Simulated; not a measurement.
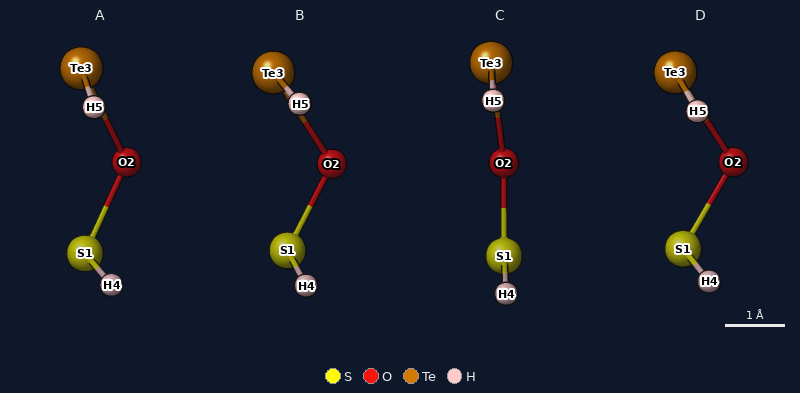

4 geometries from one relaxation of H2TeSO, in shuffled order. The picture is a ball-and-stick view, seen from a free direction.

All numbers below come from RKS PBE-D4/def2-SVP. Settings: force threshold 0.03 eV/Å; at most 250 steps.

> Put them in the order of the run, from the start to the converged end.

C, A, D, B. They are steps 0, 2, 3, 8, at +25.7 kcal/mol, +3.44 kcal/mol, +0.75 kcal/mol relative to the last. The largest move after the best rigid fit is that of O2, 0.49 Å. By element the largest moves are O 0.49 Å, Te 0.34 Å, S 0.31 Å, H 0.19 Å. Among the contacts that change: Te3–H5 1.807 → 1.691 Å, S1–H4 1.468 → 1.378 Å, S1–O2 1.601 → 1.676 Å, O2–Te3 2.030 → 2.094 Å. Bond angles that change, for instance: S1–O2–Te3 154.5° → 120.2°, O2–S1–H4 108.8° → 99.4°, O2–Te3–H5 101.0° → 93.7°. Among other motions, groups turn about S1–O2 by about 70°, O2–Te3 by about 70°. The energy falls by 25.7 kcal/mol in 8 geometry steps. Largest force component: 2.5 eV/Å at the start, 0.01 eV/Å at the end.

Cost: the run behind this (5 atoms in its input) took 3.8 s (wall time) on 2 threads of AMD EPYC 9B45. Launch command: `dft run in.yaml --threads 2 --pin off --events-out ev --progress --plain --max-ram 4352MiB`. The host was shared, so the time is rough. The program was a development build.
